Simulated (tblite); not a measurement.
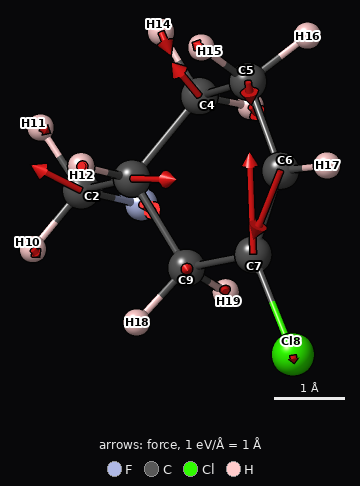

Starting geometry of C₇H₁₀ClF with the computed forces as red arrows. The picture is a ball-and-stick view, seen from a free direction.

Theory: GFN2-xTB geometry optimisation, gas phase (tblite 0.8.0). 

What follows when this structure is relaxed?

It isn't relaxed: the largest force vector, on a C atom, is 1.52 eV/Å. The final displacements have little in common with the starting forces (cosine between the two patterns 0.22). The largest move after the best rigid fit is that of an H atom, 0.12 Å. By element the largest moves are H 0.12 Å, F 0.05 Å, C 0.04 Å, Cl 0.03 Å. Among the contacts that change: C–C 1.346 → 1.323 Å, C–F 1.353 → 1.374 Å, C–H 1.108 → 1.092 Å, C–Cl 1.724 → 1.739 Å. Bond angles that change, for instance: F–C–H 108.6° → 106.5°, H–C–H 107.9° → 109.9°. Over 35 geometry steps the energy falls by 1.55 kcal/mol. The run took 0.44 s on 1 thread of Arm Neoverse N1, on a shared host.
